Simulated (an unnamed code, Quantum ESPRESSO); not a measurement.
# SnO (F-43m): faulty phonon inputs

Aim: a sound run on SnO (F-43m), then inputs with one fault each.

Method: DFT LDA, scalar-relativistic, plane waves, PseudoDojo norm-conserving pseudopotentials, in Quantum ESPRESSO 7.5.

The structure was built from a prototype and need not be the compound's stable phase.

## 1. The starting structure

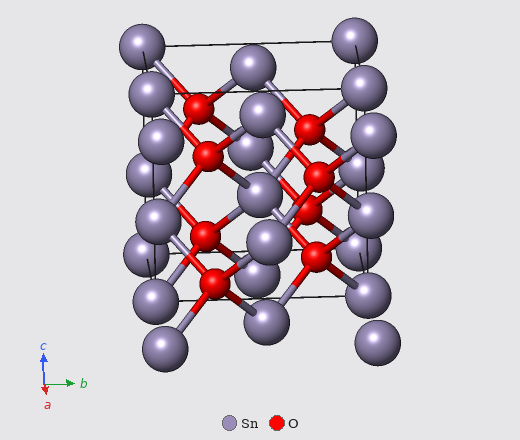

Start, viewed slightly off an axis; tin purple, oxygen red. 2×1×1 cells are drawn. This picture shows the conventional cell, with its axes. Bonds to atoms that aren't drawn are left out. Some periodic images of atoms are drawn too.

## 2. Self-consistent run for the response

Perturbation theory inherits every error of the wavefunctions, so the threshold is set near the limit of the arithmetic. Occupations are smeared.

scf.in

```
 &control
    calculation='scf',
    prefix='x',
    outdir='./tmp',
    pseudo_dir='./pseudo',
    tprnfor=.true.,
    tstress=.true.,
 /
 &system
    ibrav=0,
    nat=2,
    ntyp=2,
    ecutwfc=84.0,
    occupations='smearing',
    smearing='mv',
    degauss=0.02,
 /
 &electrons
    conv_thr=1.0d-12,
    mixing_beta=0.7,
    electron_maxstep=100,
 /
ATOMIC_SPECIES
 Sn    118.7100  Sn.upf
 O      15.9990  O.upf
CELL_PARAMETERS angstrom
    -2.661767043    0.000000000    2.661767043
     0.000000000    2.661767043    2.661767043
    -2.661767043    2.661767043    0.000000000
ATOMIC_POSITIONS crystal
 Sn     0.000000000   0.000000000   0.000000000
 O      0.250000000   0.250000000   0.250000000
K_POINTS automatic
 12 12 12 0 0 0
```

The run is started by

```console
> OMP_NUM_THREADS=1 mpirun -n 4 pw.x -nk 4 -in scf.in > scf.out
```

What it wrote:

```text
[banners, grids, parts of the stress and lines that vanish by symmetry left out]
Program PWSCF v.7.5
     Message from routine setup:
     using ibrav=0 with symmetry is DISCOURAGED, use correct ibrav instead
[...]
kinetic-energy cutoff     =      84.0000  Ry
     charge density cutoff     =     336.0000  Ry
     scf convergence threshold =      1.0E-12
[...]
Exchange-correlation= SLA  PW   NOGX NOGC
                           (   1   4   0   0   0   0   0)
[...]
24 Sym. Ops. (no inversion) found
[...]
number of k points=    72  Marzari-Vanderbilt smearing, width (Ry)=  0.0200
[...]
End of self-consistent calculation
[...]
the Fermi energy is     9.1818 ev
!    total energy              =    -190.12817828 Ry
[...]
convergence has been achieved in  25 iterations
[...]
atom    1 type  1   force =    -0.00000000   -0.00000000    0.00000000
     atom    2 type  2   force =     0.00000000   -0.00000000    0.00000000
     Total force =     0.000000     Total SCF correction =     0.000000
[...]
total   stress  (Ry/bohr**3)                   (kbar)     P=        0.17
[...]
XML data file, charge density, pseudopotentials, collected wavefunctions

   JOB DONE.
```

The job ended after 38 s (4 MPI ranks of Arm Neoverse V1, shared host).

This step gave:

* volume per atom: 18.86 Å³
* pressure: 0.017 GPa
* gap on the k-mesh: 0 eV

The cell stands at 0.017 GPa, close enough for phonons.

## 3. Linear response at Γ

At q = 0 one unit cell holds all displacements; symmetry groups them into irreducible representations that are solved one by one. With smeared occupations no response to a homogeneous field can be asked.

ph.in

```
phonons
 &inputph
    prefix='x',
    outdir='./tmp',
    fildyn='g.dyn',
    tr2_ph=1.0d-18,
    alpha_mix(1)=0.4,
    nmix_ph=8,
 /
0.000000000000 0.000000000000 0.000000000000
```

The run is started by

```console
> OMP_NUM_THREADS=1 mpirun -n 4 ph.x -nk 4 -in ph.in > ph.out
```

What it wrote:

```text
[banners, grids, parts of the stress and lines that vanish by symmetry left out]
[banner, memory and clock lines left out]
Program PHONON v.7.5

     ./tmp/x.save/

     IMPORTANT: XC functional enforced from input :
     Exchange-correlation= PW
                           (   1   4   0   0   0   0   0)
     Any further DFT definition will be discarded
     Please, verify this is what you really want

     G-vector sticks info

     Reading collected, re-writing distributed wavefunctions in ./tmp/

     Number and degeneracy of irreps per q-point
       N         xq(1)         xq(2)         xq(3)   N irreps
       1   0.000000000   0.000000000   0.000000000       2
        3   3

     Calculation of q =    0.0000000   0.0000000   0.0000000

     phonons

     bravais-lattice index     =            0
     lattice parameter (alat)  =       7.1135  a.u.
     unit-cell volume          =     254.5287 (a.u.)^3
     number of atoms/cell      =            2
     number of atomic types    =            2
     kinetic-energy cut-off    =      84.0000  Ry
     charge density cut-off    =     336.0000  Ry
     convergence threshold     =      1.0E-18
     beta                      =       0.4000
     number of iterations used =            8
     Exchange-correlation= PW
                           (   1   4   0   0   0   0   0)

     celldm(1)=    7.11351  celldm(2)=    0.00000  celldm(3)=    0.00000
     celldm(4)=    0.00000  celldm(5)=    0.00000  celldm(6)=    0.00000

     crystal axes: (cart. coord. in units of alat)
               a(1) = ( -0.7071  0.0000  0.7071 )
               a(2) = (  0.0000  0.7071  0.7071 )
               a(3) = ( -0.7071  0.7071  0.0000 )

     reciprocal axes: (cart. coord. in units 2 pi/alat)
               b(1) = ( -0.7071 -0.7071  0.7071 )
               b(2) = (  0.7071  0.7071  0.7071 )
               b(3) = ( -0.7071  0.7071 -0.7071 )

     Atoms inside the unit cell:

     Cartesian axes

     site n.  atom      mass           positions (alat units)
        1  Sn    118.7100   tau(    1) = (    0.00000    0.00000    0.00000  )
        2  O      15.9990   tau(    2) = (   -0.35355    0.35355    0.35355  )

     Computing dynamical matrix for
                    q = (   0.0000000   0.0000000   0.0000000 )

     25 Sym.Ops. (with q -> -q+G )

     G cutoff =  430.6727  (  26469 G-vectors)     FFT grid: ( 45, 45, 45)

     number of k points=    72  Marzari-Vanderbilt smearing, width (Ry)=  0.0200
                       cart. coord. in units 2pi/alat
        k(    1) = (   0.0000000   0.0000000   0.0000000), wk =   0.0011574
        k(    2) = (  -0.0589256   0.0589256  -0.0589256), wk =   0.0092593
        k(    3) = (  -0.1178511   0.1178511  -0.1178511), wk =   0.0092593
        [... further k-points left out ...]

     PseudoPot. # 1 for Sn read from file:
     ./pseudo/Sn.upf
     Pseudo is Norm-conserving + core correction, Zval = 14.0
     Using radial grid of 1608 points,  6 beta functions with:
                l(1) =   0
                l(2) =   0
                l(3) =   1
                l(4) =   1
                l(5) =   2
                l(6) =   2

     PseudoPot. # 2 for O  read from file:
     ./pseudo/O.upf
     Pseudo is Norm-conserving + core correction, Zval =  6.0
     Using radial grid of  926 points,  5 beta functions with:
                l(1) =   0
                l(2) =   0
                l(3) =   1
                l(4) =   1
                l(5) =   2

     Mode symmetry, T_d (-43m)  point group:

     Atomic displacements:
     There are    2 irreducible representations

     Representation     1      3 modes -  To be done

     Representation     2      3 modes -  To be done

     Alpha used in Ewald sum =   2.8000

     Representation #   1 modes #   1   2   3

     Self-consistent Calculation
      iter #   1   av.it.:   8.1
      thresh= 1.000E-02 alpha_mix =  0.400 |ddv_scf|^2 =  5.032E-07
      iter #   2   av.it.:  14.9
      thresh= 7.094E-05 alpha_mix =  0.400 |ddv_scf|^2 =  5.066E-08
      iter #   3   av.it.:  15.3
      thresh= 2.251E-05 alpha_mix =  0.400 |ddv_scf|^2 =  3.682E-10
      iter #   4   av.it.:  15.1
      thresh= 1.919E-06 alpha_mix =  0.400 |ddv_scf|^2 =  6.145E-11
      iter #   5   av.it.:  16.2
      thresh= 7.839E-07 alpha_mix =  0.400 |ddv_scf|^2 =  3.359E-13
      iter #   6   av.it.:  16.3
      thresh= 5.796E-08 alpha_mix =  0.400 |ddv_scf|^2 =  1.390E-14
      iter #   7   av.it.:  16.3
      thresh= 1.179E-08 alpha_mix =  0.400 |ddv_scf|^2 =  3.264E-16
      iter #   8   av.it.:  16.9
      thresh= 1.807E-09 alpha_mix =  0.400 |ddv_scf|^2 =  1.845E-18
      iter #   9   av.it.:  16.3
      thresh= 1.358E-10 alpha_mix =  0.400 |ddv_scf|^2 =  3.079E-19

     End of self-consistent calculation

     Convergence has been achieved

     Representation #   2 modes #   4   5   6

     Self-consistent Calculation
      iter #   1   av.it.:  10.4
      thresh= 1.000E-02 alpha_mix =  0.400 |ddv_scf|^2 =  2.919E-06
      iter #   2   av.it.:  16.0
      thresh= 1.708E-04 alpha_mix =  0.400 |ddv_scf|^2 =  1.078E-08
      iter #   3   av.it.:  15.8
      thresh= 1.038E-05 alpha_mix =  0.400 |ddv_scf|^2 =  1.874E-09
      iter #   4   av.it.:  16.0
      thresh= 4.329E-06 alpha_mix =  0.400 |ddv_scf|^2 =  4.038E-11
      iter #   5   av.it.:  16.0
      thresh= 6.355E-07 alpha_mix =  0.400 |ddv_scf|^2 =  1.646E-12
      iter #   6   av.it.:  15.9
      thresh= 1.283E-07 alpha_mix =  0.400 |ddv_scf|^2 =  3.622E-14
      iter #   7   av.it.:  15.9
      thresh= 1.903E-08 alpha_mix =  0.400 |ddv_scf|^2 =  2.995E-15
      iter #   8   av.it.:  16.2
      thresh= 5.472E-09 alpha_mix =  0.400 |ddv_scf|^2 =  2.656E-17
      iter #   9   av.it.:  16.3
      thresh= 5.154E-10 alpha_mix =  0.400 |ddv_scf|^2 =  1.077E-18
      iter #  10   av.it.:  16.4
      thresh= 1.038E-10 alpha_mix =  0.400 |ddv_scf|^2 =  3.224E-20

     End of self-consistent calculation

     Convergence has been achieved

     Number of q in the star =    1
     List of q in the star:
          1   0.000000000   0.000000000   0.000000000

     Diagonalizing the dynamical matrix

     q = (    0.000000000   0.000000000   0.000000000 )

 **************************************************************************
     freq (    1) =      -0.054873 [THz] =      -1.830381 [cm-1]
     freq (    2) =      -0.054873 [THz] =      -1.830381 [cm-1]
     freq (    3) =      -0.054873 [THz] =      -1.830381 [cm-1]
     freq (    4) =       6.502630 [THz] =     216.904401 [cm-1]
     freq (    5) =       6.502630 [THz] =     216.904401 [cm-1]
     freq (    6) =       6.502630 [THz] =     216.904401 [cm-1]
 **************************************************************************

     Mode symmetry, T_d (-43m)  point group:

     freq (   1-   3) =         -1.8  [cm-1]   --> T_2  G_15 P_4   I+R
     freq (   4-   6) =        216.9  [cm-1]   --> T_2  G_15 P_4   I+R
```

It took 6.2 min on 4 MPI ranks; 25 min of CPU time.

Numbers from this step:

* largest acoustic frequency at the zone centre before the sum rule: -1.83 cm⁻¹
* highest optical zone-centre mode (no LO-TO term): 216.9 cm⁻¹
* lowest optical zone-centre mode: 216.9 cm⁻¹

The acoustic modes at Γ come out as far as 1.8 cm⁻¹ from zero, where they should vanish, a small numerical error.

## 4. Zone-centre response: electron-phonon sums without their files

A fault is put into the input on purpose.

It starts from a fresh copy of the ground state of step 2.

ph.in

```
phonons
 &inputph
    prefix='x',
    outdir='./tmp',
    fildyn='b.dyn',
    tr2_ph=1.0d-18,
    alpha_mix(1)=0.4,
    nmix_ph=8,
    electron_phonon='interpolated',
 /
0.000000000000 0.000000000000 0.000000000000
```

What it wrote:

```text
[banner, memory and clock lines left out]
Program PHONON v.7.5

     ./tmp/x.save/

     IMPORTANT: XC functional enforced from input :
     Exchange-correlation= PW
                           (   1   4   0   0   0   0   0)
     Any further DFT definition will be discarded
     Please, verify this is what you really want

     G-vector sticks info

     Reading collected, re-writing distributed wavefunctions in ./tmp/

 %%%%%%%%%%%%%%%%%%%%%%%%%%%%%%%%%%%%%%%%%%%%%%%%%%%%%%%%%%%%%%%%%%%%%%%%%%%%%%
     Error in routine phq_readin (1):
     El-ph needs a DeltaVscf file
 %%%%%%%%%%%%%%%%%%%%%%%%%%%%%%%%%%%%%%%%%%%%%%%%%%%%%%%%%%%%%%%%%%%%%%%%%%%%%%

     stopping ...
```

Run time: 0.79 s. Hardware: 4 MPI ranks.

The program refused the input: “Error in routine phq_readin (1)”.

The fault: electron-phonon sums without their files.

The sums need a metal and the stored change of the potential (fildvscf).

## 5. Self-consistent run for the response: a misspelt card

Changes to scf.in since step 2:

```diff
@@ -18,5 +18,5 @@
  &electrons
-    conv_thr=1.0d-12,
+    conv_thr=1.0d-10,
     mixing_beta=0.7,
-    electron_maxstep=100,
+    electron_maxstep=60,
  /
@@ -29,3 +29,3 @@
     -2.661767043    2.661767043    0.000000000
-ATOMIC_POSITIONS crystal
+ATOMIC_POSITION crystal
  Sn     0.000000000   0.000000000   0.000000000
```

The run is started by

```console
> OMP_NUM_THREADS=1 mpirun -n 4 pw.x -nk 4 -in scf.in > scf.out
```

What it wrote:

```text
[banner, memory and clock lines left out]
Program PWSCF v.7.5

Warning: card ATOMIC_POSITION CRYSTAL ignored
Warning: card  SN     0.000000000   0.000000000   0.000000000 ignored
Warning: card  O      0.250000000   0.250000000   0.250000000 ignored

 %%%%%%%%%%%%%%%%%%%%%%%%%%%%%%%%%%%%%%%%%%%%%%%%%%%%%%%%%%%%%%%%%%%%%%%%%%%%%%
     Error in routine pos_iosys (1):
     atomic position info missing
 %%%%%%%%%%%%%%%%%%%%%%%%%%%%%%%%%%%%%%%%%%%%%%%%%%%%%%%%%%%%%%%%%%%%%%%%%%%%%%

     stopping ...
```

Elapsed: 0.53 s, on 4 MPI ranks.

The program refused the input: “Error in routine pos_iosys (1): atomic position info missing”.

The fault: a misspelt card.

Card names are matched letter by letter.

## 6. What came out

| Quantity | Value |
| --- | --- |
| Electron-phonon sums without their files (ph.x) | refused: Error in routine phq_readin (1) |
| A misspelt card (pw.x) | refused: Error in routine pos_iosys (1): atomic position info missing |

In words: An error message ends the chain for electron-phonon sums without their files and a misspelt card.

[Host names and launcher messages were left out of these logs when they were recorded.]

[Logs are printed without paths, hosts, clocks, repeated set-up lines and the standing remarks that a program may print on its own settings, such as how far it seeks lower states.]

[Hosts, paths, dates, database ids (printed as entryN), source tags and the programs' standing remarks are cut or masked in the printed files.]
